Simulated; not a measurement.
# Run report: BH$_{2}$ClOF$_{2}$, molecular dynamics (part 2 of 5)

The same run, continued: BH$_{2}$ClOF$_{2}$; RKS r2SCAN-D4/def2-SVP. It belongs to a series of runs on one base structure; here: dynamics from the highest image of the converged band.

Geometry of the input (Å):
```
B  0.0522  -0.3034  -0.0591
Cl -0.0394  0.1780  2.1025
F  1.1725  0.2338  -0.5087
F  -1.1180  0.0281  -0.5990
O  0.1572  -1.7259  0.3617
H  -0.6642  -2.2008  0.1538
H  0.0891  -1.2394  1.5094
```

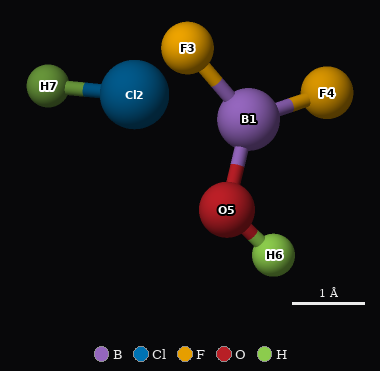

**Figure 1.** The geometry at step 165 of the log (ball-and-stick view, seen at a tilt; atoms are numbered from 1 in the order of the input).

Output, continued
```
md step   121: t =    60.50 fs  T =  1085.8 K  F+E_penalty+E_count = -20702.33045240 eV  E_kin = 0.701773 eV  conserved = -20701.62867926 eV  (28 SCF iters)
md step   122: t =    61.00 fs  T =  1076.8 K  F+E_penalty+E_count = -20702.32460597 eV  E_kin = 0.695957 eV  conserved = -20701.62864874 eV  (28 SCF iters)
md step   123: t =    61.50 fs  T =  1066.9 K  F+E_penalty+E_count = -20702.31816473 eV  E_kin = 0.689558 eV  conserved = -20701.62860687 eV  (28 SCF iters)
md step   124: t =    62.00 fs  T =  1057.1 K  F+E_penalty+E_count = -20702.31176134 eV  E_kin = 0.683195 eV  conserved = -20701.62856659 eV  (28 SCF iters)
md step   125: t =    62.50 fs  T =  1048.2 K  F+E_penalty+E_count = -20702.30601319 eV  E_kin = 0.677473 eV  conserved = -20701.62854048 eV  (27 SCF iters)
md step   126: t =    63.00 fs  T =  1041.0 K  F+E_penalty+E_count = -20702.30132546 eV  E_kin = 0.672789 eV  conserved = -20701.62853644 eV  (29 SCF iters)
md step   127: t =    63.50 fs  T =  1035.5 K  F+E_penalty+E_count = -20702.29777301 eV  E_kin = 0.669219 eV  conserved = -20701.62855356 eV  (28 SCF iters)
md step   128: t =    64.00 fs  T =  1031.3 K  F+E_penalty+E_count = -20702.29511395 eV  E_kin = 0.666531 eV  conserved = -20701.62858311 eV  (28 SCF iters)
md step   129: t =    64.50 fs  T =  1027.9 K  F+E_penalty+E_count = -20702.29292192 eV  E_kin = 0.664309 eV  conserved = -20701.62861281 eV  (29 SCF iters)
md step   130: t =    65.00 fs  T =  1024.5 K  F+E_penalty+E_count = -20702.29077279 eV  E_kin = 0.662141 eV  conserved = -20701.62863226 eV  (29 SCF iters)
md step   131: t =    65.50 fs  T =  1020.8 K  F+E_penalty+E_count = -20702.28840442 eV  E_kin = 0.659768 eV  conserved = -20701.62863638 eV  (29 SCF iters)
md step   132: t =    66.00 fs  T =  1016.8 K  F+E_penalty+E_count = -20702.28579369 eV  E_kin = 0.657167 eV  conserved = -20701.62862678 eV  (29 SCF iters)
md step   133: t =    66.50 fs  T =  1012.7 K  F+E_penalty+E_count = -20702.28313481 eV  E_kin = 0.654526 eV  conserved = -20701.62860921 eV  (28 SCF iters)
md step   134: t =    67.00 fs  T =  1009.1 K  F+E_penalty+E_count = -20702.28074808 eV  E_kin = 0.652157 eV  conserved = -20701.62859093 eV  (29 SCF iters)
md step   135: t =    67.50 fs  T =  1006.3 K  F+E_penalty+E_count = -20702.27896364 eV  E_kin = 0.650386 eV  conserved = -20701.62857797 eV  (27 SCF iters)
md step   136: t =    68.00 fs  T =  1004.9 K  F+E_penalty+E_count = -20702.27802273 eV  E_kin = 0.649449 eV  conserved = -20701.62857353 eV  (28 SCF iters)
md step   137: t =    68.50 fs  T =  1004.9 K  F+E_penalty+E_count = -20702.27802225 eV  E_kin = 0.649445 eV  conserved = -20701.62857771 eV  (28 SCF iters)
md step   138: t =    69.00 fs  T =  1006.2 K  F+E_penalty+E_count = -20702.27891002 eV  E_kin = 0.650322 eV  conserved = -20701.62858806 eV  (28 SCF iters)
md step   139: t =    69.50 fs  T =  1008.7 K  F+E_penalty+E_count = -20702.28052267 eV  E_kin = 0.651922 eV  conserved = -20701.62860038 eV  (28 SCF iters)
md step   140: t =    70.00 fs  T =  1012.0 K  F+E_penalty+E_count = -20702.28265193 eV  E_kin = 0.654042 eV  conserved = -20701.62861005 eV  (29 SCF iters)
md step   141: t =    70.50 fs  T =  1015.8 K  F+E_penalty+E_count = -20702.28512152 eV  E_kin = 0.656509 eV  conserved = -20701.62861271 eV  (29 SCF iters)
md step   142: t =    71.00 fs  T =  1020.0 K  F+E_penalty+E_count = -20702.28785879 eV  E_kin = 0.659253 eV  conserved = -20701.62860548 eV  (30 SCF iters)
md step   143: t =    71.50 fs  T =  1024.8 K  F+E_penalty+E_count = -20702.29094352 eV  E_kin = 0.662356 eV  conserved = -20701.62858796 eV  (29 SCF iters)
md step   144: t =    72.00 fs  T =  1030.6 K  F+E_penalty+E_count = -20702.29461733 eV  E_kin = 0.666054 eV  conserved = -20701.62856326 eV  (30 SCF iters)
md step   145: t =    72.50 fs  T =  1037.8 K  F+E_penalty+E_count = -20702.29923701 eV  E_kin = 0.670699 eV  conserved = -20701.62853829 eV  (28 SCF iters)
md step   146: t =    73.00 fs  T =  1046.9 K  F+E_penalty+E_count = -20702.30516613 eV  E_kin = 0.676643 eV  conserved = -20701.62852300 eV  (28 SCF iters)
md step   147: t =    73.50 fs  T =  1058.5 K  F+E_penalty+E_count = -20702.31262368 eV  E_kin = 0.684097 eV  conserved = -20701.62852688 eV  (28 SCF iters)
md step   148: t =    74.00 fs  T =  1072.2 K  F+E_penalty+E_count = -20702.32153977 eV  E_kin = 0.692985 eV  conserved = -20701.62855484 eV  (28 SCF iters)
md step   149: t =    74.50 fs  T =  1087.5 K  F+E_penalty+E_count = -20702.33148146 eV  E_kin = 0.702877 eV  conserved = -20701.62860399 eV  (29 SCF iters)
md step   150: t =    75.00 fs  T =  1103.3 K  F+E_penalty+E_count = -20702.34169535 eV  E_kin = 0.713031 eV  conserved = -20701.62866391 eV  (29 SCF iters)
md step   151: t =    75.50 fs  T =  1118.0 K  F+E_penalty+E_count = -20702.35126596 eV  E_kin = 0.722546 eV  conserved = -20701.62871976 eV  (28 SCF iters)
md step   152: t =    76.00 fs  T =  1130.4 K  F+E_penalty+E_count = -20702.35934135 eV  E_kin = 0.730584 eV  conserved = -20701.62875711 eV  (28 SCF iters)
md step   153: t =    76.50 fs  T =  1139.7 K  F+E_penalty+E_count = -20702.36535071 eV  E_kin = 0.736583 eV  conserved = -20701.62876770 eV  (28 SCF iters)
md step   154: t =    77.00 fs  T =  1145.6 K  F+E_penalty+E_count = -20702.36913998 eV  E_kin = 0.740390 eV  conserved = -20701.62874985 eV  (27 SCF iters)
md step   155: t =    77.50 fs  T =  1148.5 K  F+E_penalty+E_count = -20702.37099558 eV  E_kin = 0.742286 eV  conserved = -20701.62870943 eV  (28 SCF iters)
md step   156: t =    78.00 fs  T =  1149.5 K  F+E_penalty+E_count = -20702.37155395 eV  E_kin = 0.742897 eV  conserved = -20701.62865740 eV  (28 SCF iters)
md step   157: t =    78.50 fs  T =  1149.7 K  F+E_penalty+E_count = -20702.37162946 eV  E_kin = 0.743022 eV  conserved = -20701.62860721 eV  (27 SCF iters)
md step   158: t =    79.00 fs  T =  1150.3 K  F+E_penalty+E_count = -20702.37200416 eV  E_kin = 0.743433 eV  conserved = -20701.62857156 eV  (29 SCF iters)
md step   159: t =    79.50 fs  T =  1152.2 K  F+E_penalty+E_count = -20702.37322998 eV  E_kin = 0.744670 eV  conserved = -20701.62855952 eV  (28 SCF iters)
md step   160: t =    80.00 fs  T =  1155.7 K  F+E_penalty+E_count = -20702.37548985 eV  E_kin = 0.746917 eV  conserved = -20701.62857330 eV  (28 SCF iters)
md step   161: t =    80.50 fs  T =  1160.4 K  F+E_penalty+E_count = -20702.37855613 eV  E_kin = 0.749947 eV  conserved = -20701.62860934 eV  (29 SCF iters)
md step   162: t =    81.00 fs  T =  1165.4 K  F+E_penalty+E_count = -20702.38184903 eV  E_kin = 0.753191 eV  conserved = -20701.62865799 eV  (29 SCF iters)
md step   163: t =    81.50 fs  T =  1169.5 K  F+E_penalty+E_count = -20702.38458554 eV  E_kin = 0.755878 eV  conserved = -20701.62870708 eV  (29 SCF iters)
md step   164: t =    82.00 fs  T =  1171.6 K  F+E_penalty+E_count = -20702.38597786 eV  E_kin = 0.757234 eV  conserved = -20701.62874340 eV  (27 SCF iters)
md step   165: t =    82.50 fs  T =  1170.8 K  F+E_penalty+E_count = -20702.38543574 eV  E_kin = 0.756678 eV  conserved = -20701.62875744 eV  (29 SCF iters)
md step   166: t =    83.00 fs  T =  1166.6 K  F+E_penalty+E_count = -20702.38271345 eV  E_kin = 0.753968 eV  conserved = -20701.62874585 eV  (28 SCF iters)
md step   167: t =    83.50 fs  T =  1159.3 K  F+E_penalty+E_count = -20702.37795991 eV  E_kin = 0.749247 eV  conserved = -20701.62871288 eV  (28 SCF iters)
md step   168: t =    84.00 fs  T =  1149.6 K  F+E_penalty+E_count = -20702.37165115 eV  E_kin = 0.742982 eV  conserved = -20701.62866957 eV  (28 SCF iters)
md step   169: t =    84.50 fs  T =  1138.5 K  F+E_penalty+E_count = -20702.36442070 eV  E_kin = 0.735791 eV  conserved = -20701.62862987 eV  (30 SCF iters)
md step   170: t =    85.00 fs  T =  1126.8 K  F+E_penalty+E_count = -20702.35684826 eV  E_kin = 0.728243 eV  conserved = -20701.62860512 eV  (29 SCF iters)
md step   171: t =    85.50 fs  T =  1115.1 K  F+E_penalty+E_count = -20702.34929031 eV  E_kin = 0.720691 eV  conserved = -20701.62859927 eV  (28 SCF iters)
md step   172: t =    86.00 fs  T =  1103.5 K  F+E_penalty+E_count = -20702.34182118 eV  E_kin = 0.713213 eV  conserved = -20701.62860791 eV  (29 SCF iters)
md step   173: t =    86.50 fs  T =  1091.9 K  F+E_penalty+E_count = -20702.33430121 eV  E_kin = 0.705680 eV  conserved = -20701.62862097 eV  (28 SCF iters)
md step   174: t =    87.00 fs  T =  1079.8 K  F+E_penalty+E_count = -20702.32653065 eV  E_kin = 0.697903 eV  conserved = -20701.62862789 eV  (28 SCF iters)
md step   175: t =    87.50 fs  T =  1067.3 K  F+E_penalty+E_count = -20702.31841216 eV  E_kin = 0.689790 eV  conserved = -20701.62862215 eV  (30 SCF iters)
md step   176: t =    88.00 fs  T =  1054.4 K  F+E_penalty+E_count = -20702.31005286 eV  E_kin = 0.681450 eV  conserved = -20701.62860296 eV  (29 SCF iters)
md step   177: t =    88.50 fs  T =  1041.6 K  F+E_penalty+E_count = -20702.30177693 eV  E_kin = 0.673202 eV  conserved = -20701.62857458 eV  (29 SCF iters)
md step   178: t =    89.00 fs  T =  1029.7 K  F+E_penalty+E_count = -20702.29405860 eV  E_kin = 0.665514 eV  conserved = -20701.62854423 eV  (29 SCF iters)
md step   179: t =    89.50 fs  T =  1019.5 K  F+E_penalty+E_count = -20702.28740952 eV  E_kin = 0.658891 eV  conserved = -20701.62851854 eV  (29 SCF iters)
md step   180: t =    90.00 fs  T =  1011.5 K  F+E_penalty+E_count = -20702.28226506 eV  E_kin = 0.653762 eV  conserved = -20701.62850309 eV  (30 SCF iters)
md step   181: t =    90.50 fs  T =  1006.3 K  F+E_penalty+E_count = -20702.27889484 eV  E_kin = 0.650394 eV  conserved = -20701.62850073 eV  (30 SCF iters)
md step   182: t =    91.00 fs  T =  1003.9 K  F+E_penalty+E_count = -20702.27735402 eV  E_kin = 0.648842 eV  conserved = -20701.62851172 eV  (28 SCF iters)
md step   183: t =    91.50 fs  T =  1004.1 K  F+E_penalty+E_count = -20702.27747663 eV  E_kin = 0.648943 eV  conserved = -20701.62853378 eV  (28 SCF iters)
md step   184: t =    92.00 fs  T =  1006.3 K  F+E_penalty+E_count = -20702.27891078 eV  E_kin = 0.650348 eV  conserved = -20701.62856236 eV  (29 SCF iters)
md step   185: t =    92.50 fs  T =  1009.7 K  F+E_penalty+E_count = -20702.28119216 eV  E_kin = 0.652601 eV  conserved = -20701.62859095 eV  (29 SCF iters)
md step   186: t =    93.00 fs  T =  1013.8 K  F+E_penalty+E_count = -20702.28384978 eV  E_kin = 0.655238 eV  conserved = -20701.62861185 eV  (28 SCF iters)
md step   187: t =    93.50 fs  T =  1018.0 K  F+E_penalty+E_count = -20702.28652877 eV  E_kin = 0.657910 eV  conserved = -20701.62861831 eV  (28 SCF iters)
md step   188: t =    94.00 fs  T =  1022.0 K  F+E_penalty+E_count = -20702.28909753 eV  E_kin = 0.660491 eV  conserved = -20701.62860687 eV  (28 SCF iters)
md step   189: t =    94.50 fs  T =  1026.0 K  F+E_penalty+E_count = -20702.29169929 eV  E_kin = 0.663119 eV  conserved = -20701.62858068 eV  (29 SCF iters)
md step   190: t =    95.00 fs  T =  1030.7 K  F+E_penalty+E_count = -20702.29471031 eV  E_kin = 0.666162 eV  conserved = -20701.62854862 eV  (30 SCF iters)
md step   191: t =    95.50 fs  T =  1036.8 K  F+E_penalty+E_count = -20702.29860223 eV  E_kin = 0.670078 eV  conserved = -20701.62852403 eV  (30 SCF iters)
md step   192: t =    96.00 fs  T =  1044.7 K  F+E_penalty+E_count = -20702.30373925 eV  E_kin = 0.675220 eV  conserved = -20701.62851973 eV  (29 SCF iters)
md step   193: t =    96.50 fs  T =  1054.7 K  F+E_penalty+E_count = -20702.31018470 eV  E_kin = 0.681642 eV  conserved = -20701.62854248 eV  (29 SCF iters)
md step   194: t =    97.00 fs  T =  1066.1 K  F+E_penalty+E_count = -20702.31759884 eV  E_kin = 0.689009 eV  conserved = -20701.62858973 eV  (27 SCF iters)
md step   195: t =    97.50 fs  T =  1077.9 K  F+E_penalty+E_count = -20702.32527910 eV  E_kin = 0.696629 eV  conserved = -20701.62864971 eV  (29 SCF iters)
md step   196: t =    98.00 fs  T =  1088.7 K  F+E_penalty+E_count = -20702.33233767 eV  E_kin = 0.703632 eV  conserved = -20701.62870615 eV  (29 SCF iters)
md step   197: t =    98.50 fs  T =  1097.3 K  F+E_penalty+E_count = -20702.33794986 eV  E_kin = 0.709206 eV  conserved = -20701.62874397 eV  (30 SCF iters)
md step   198: t =    99.00 fs  T =  1102.9 K  F+E_penalty+E_count = -20702.34158531 eV  E_kin = 0.712832 eV  conserved = -20701.62875372 eV  (29 SCF iters)
md step   199: t =    99.50 fs  T =  1105.4 K  F+E_penalty+E_count = -20702.34315147 eV  E_kin = 0.714417 eV  conserved = -20701.62873407 eV  (29 SCF iters)
these checks for a lower state are left out or cut short: starts, cluster_reference, orbital_swaps, neighbouring_geometries, increment
904 factors; their error is unknown
mean field -20702.31763657 eV, -760.7961406089 hartree, gradient 2.4e-5 eV, S^2 0.000000; 0 other end points of the search recorded, 0 dependent functions left out
the calculation of the forces begins
reference -20702.31764535 eV, -760.7961409317 hartree; 25, 25 occupied and 59, 59 virtual orbitals, 904 factors
904 factors; their error is unknown
mean field evaluation 1600: about -20702.3524 eV, gradient 1.2e-1 eV
mean field -20702.31763657 eV, -760.7961406089 hartree, gradient 2.4e-5 eV, S^2 0.000000; 1 other end points of the search recorded, 0 dependent functions left out
the calculation of the forces begins
reference -20702.31764535 eV, -760.7961409317 hartree; 25, 25 occupied and 59, 59 virtual orbitals, 904 factors
md step   200: t =   100.00 fs  T =  1105.2 K  F+E_penalty+E_count = -20702.34301176 eV  E_kin = 0.714321 eV  conserved = -20701.62869120 eV  (26 SCF iters)
```

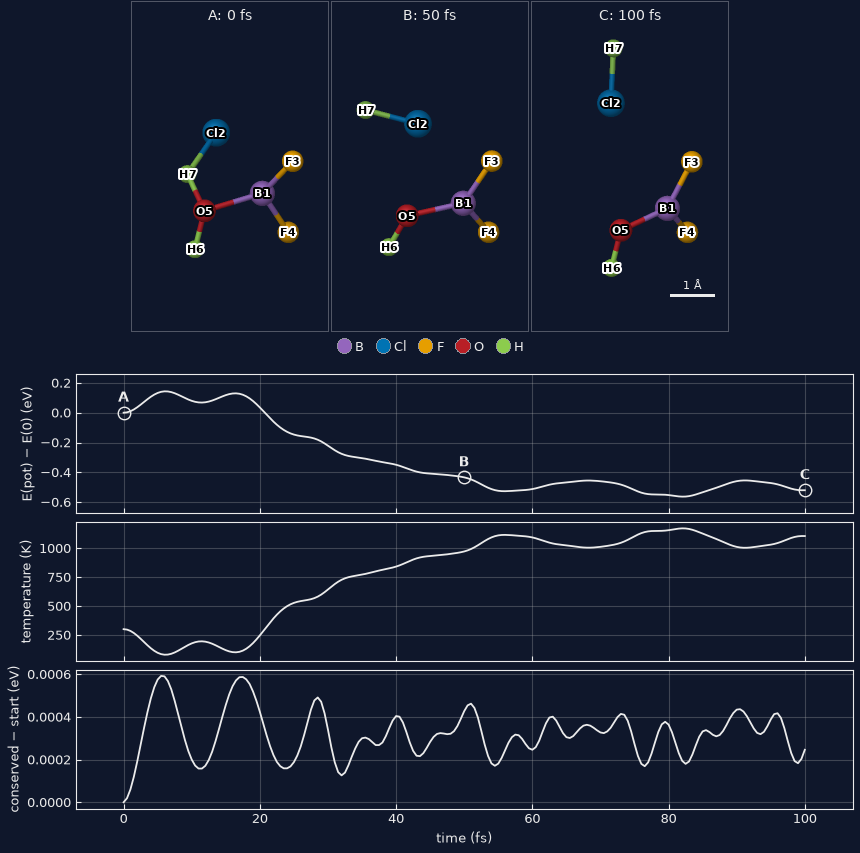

**Figure 2.** Frames of the molecular dynamics (ball-and-stick, seen at a tilt) above the curves, on which the letters mark them. The trajectory kept here has 201 frames over 100 fs. The temperature starts at 300 K, ranges from 79 to 1172 K and averages 1071 K over the second half. The potential energy ends 0.520 eV below its first value. The conserved quantity stays within 0.00059 eV. After an unweighted best fit of the last frame on the first, the root-mean-square displacement is 1.29 Å, and H7 has moved furthest (2.73 Å).

```
Total energy: -20702.34302055 eV, -760.7970734530 hartree
Atom 0 at     0.117968    -0.680234    -0.669895 Å, force    -1.837110     1.415853     0.612375 eV/Å
Atom 1 at    -0.106617     0.503394     2.801851 Å, force     0.340802     0.176533     0.191648 eV/Å
Atom 2 at     1.190723     0.066445    -0.627984 Å, force     0.354755     0.294381    -0.142741 eV/Å
Atom 3 at    -1.111457    -0.082893    -0.716011 Å, force     1.144232    -0.214313    -0.264592 eV/Å
Atom 4 at     0.179088    -1.990994    -0.555219 Å, force     0.331057    -1.486488    -0.359483 eV/Å
Atom 5 at    -0.661899    -2.421945    -0.755401 Å, force     0.024770     0.023019     0.218092 eV/Å
Atom 6 at     0.932445     1.032642     3.380210 Å, force    -0.358506    -0.208985    -0.255298 eV/Å
Dipole moment:    -0.005613    -0.180385     0.085515 e Å
```

Trajectory as extended XYZ (Å, eV, eV/Å), 100 of the 201 frames kept, from step=0 to step=200
```
7
Properties=species:S:1:pos:R:3:forces:R:3 step=0 time_fs=0.0 energy=-20701.82283 temperature=300.0
B     0.0522   -0.3034   -0.0591   -0.0044   0.0214  -0.0191
Cl   -0.0394    0.1780    2.1025   -0.0076   0.0188   0.0187
F     1.1725    0.2338   -0.5087    0.0043  -0.0200   0.0088
F    -1.1180    0.0281   -0.5990   -0.0007  -0.0128   0.0011
O     0.1572   -1.7259    0.3617   -0.0013   0.0241  -0.0089
H    -0.6642   -2.2008    0.1538   -0.0020  -0.0013   0.0085
H     0.0891   -1.2394    1.5094    0.0117  -0.0302  -0.0091
7
Properties=species:S:1:pos:R:3:forces:R:3 step=2 time_fs=1.0 energy=-20701.81306 temperature=285.0
B     0.0612   -0.3004   -0.0582   -0.7468  -0.2647   0.0293
Cl   -0.0394    0.1806    2.1034    0.0352  -0.1712  -0.0461
F     1.1724    0.2340   -0.5067    0.2947   0.1194  -0.0990
F    -1.1223    0.0276   -0.5997    0.3778  -0.0708   0.1537
O     0.1559   -1.7322    0.3564    0.1564   0.2588   0.1951
H    -0.6659   -2.2034    0.1508   -0.0902  -0.0118  -0.0253
H     0.0980   -1.2558    1.5325   -0.0272   0.1403  -0.2077
7
Properties=species:S:1:pos:R:3:forces:R:3 step=4 time_fs=2.0 energy=-20701.78634 temperature=243.8
B     0.0695   -0.2975   -0.0573   -1.4272  -0.5403   0.0832
Cl   -0.0394    0.1832    2.1043    0.0759  -0.3462  -0.1036
F     1.1725    0.2342   -0.5049    0.5734   0.2536  -0.2040
F    -1.1264    0.0271   -0.6004    0.7103  -0.1165   0.2853
O     0.1547   -1.7383    0.3513    0.2726   0.4507   0.3604
H    -0.6684   -2.2060    0.1476   -0.1370  -0.0007  -0.0456
H     0.1066   -1.2709    1.5536   -0.0679   0.2995  -0.3756
7
Properties=species:S:1:pos:R:3:forces:R:3 step=6 time_fs=3.0 energy=-20701.75067 temperature=188.9
B     0.0765   -0.2952   -0.0563   -1.9949  -0.7812   0.1262
Cl   -0.0393    0.1856    2.1052    0.1121  -0.4967  -0.1540
F     1.1728    0.2347   -0.5031    0.8057   0.3664  -0.2923
F    -1.1301    0.0265   -0.6010    0.9856  -0.1503   0.3932
O     0.1536   -1.7442    0.3463    0.3188   0.5890   0.4769
H    -0.6722   -2.2087    0.1440   -0.1197   0.0415  -0.0455
H     0.1146   -1.2831    1.5711   -0.1077   0.4313  -0.5046
7
Properties=species:S:1:pos:R:3:forces:R:3 step=8 time_fs=4.0 energy=-20701.71574 temperature=135.1
B     0.0818   -0.2936   -0.0552   -2.4048  -0.9652   0.1423
Cl   -0.0393    0.1880    2.1060    0.1419  -0.6166  -0.1984
F     1.1736    0.2352   -0.5015    0.9580   0.4414  -0.3498
F    -1.1333    0.0258   -0.6013    1.1972  -0.1733   0.4766
O     0.1527   -1.7498    0.3417    0.2997   0.6838   0.5462
H    -0.6771   -2.2109    0.1399   -0.0481   0.1052  -0.0271
H     0.1216   -1.2912    1.5838   -0.1439   0.5245  -0.5897
7
Properties=species:S:1:pos:R:3:forces:R:3 step=10 time_fs=5.0 energy=-20701.69019 temperature=95.7
B     0.0849   -0.2928   -0.0540   -2.6244  -1.0755   0.1183
Cl   -0.0392    0.1901    2.1068    0.1634  -0.7033  -0.2383
F     1.1748    0.2361   -0.5001    1.0044   0.4661  -0.3655
F    -1.1359    0.0251   -0.6014    1.3423  -0.1871   0.5360
O     0.1519   -1.7549    0.3373    0.2476   0.7601   0.5775
H    -0.6825   -2.2122    0.1355    0.0409   0.1669   0.0007
H     0.1272   -1.2944    1.5909   -0.1741   0.5729  -0.6288
7
Properties=species:S:1:pos:R:3:forces:R:3 step=12 time_fs=6.0 energy=-20701.67954 temperature=79.2
B     0.0857   -0.2930   -0.0526   -2.6392  -1.1044   0.0478
Cl   -0.0390    0.1921    2.1075    0.1758  -0.7565  -0.2743
F     1.1766    0.2371   -0.4988    0.9326   0.4343  -0.3342
F    -1.1378    0.0242   -0.6012    1.4210  -0.1929   0.5725
O     0.1514   -1.7596    0.3334    0.2021   0.8437   0.5822
H    -0.6875   -2.2118    0.1312    0.1043   0.2011   0.0275
H     0.1311   -1.2921    1.5920   -0.1965   0.5746  -0.6214
7
Properties=species:S:1:pos:R:3:forces:R:3 step=14 time_fs=7.0 energy=-20701.68473 temperature=87.1
B     0.0841   -0.2942   -0.0513   -2.4549  -1.0543  -0.0676
Cl   -0.0388    0.1939    2.1081    0.1784  -0.7767  -0.3061
F     1.1788    0.2384   -0.4977    0.7476   0.3483  -0.2580
F    -1.1390    0.0233   -0.6008    1.4347  -0.1915   0.5866
O     0.1509   -1.7637    0.3297    0.1901   0.9492   0.5682
H    -0.6915   -2.2096    0.1271    0.1138   0.1931   0.0457
H     0.1331   -1.2843    1.5871   -0.2096   0.5318  -0.5688
```

Timing: the r2SCAN-D4/def2-SVP dynamics run behind this (7 atoms in its input) took 6.7 min (wall time) on 2 threads of Intel Xeon Platinum 8259CL (Skylake/Cascade Lake), with a peak memory of 0.16 GiB. Command: `dft run input.yaml --threads 2 --pin off --max-ram 3072MiB --backend cpu --events-out ev --progress --plain --runs-dir out`. The host was shared, and the program was a development build.
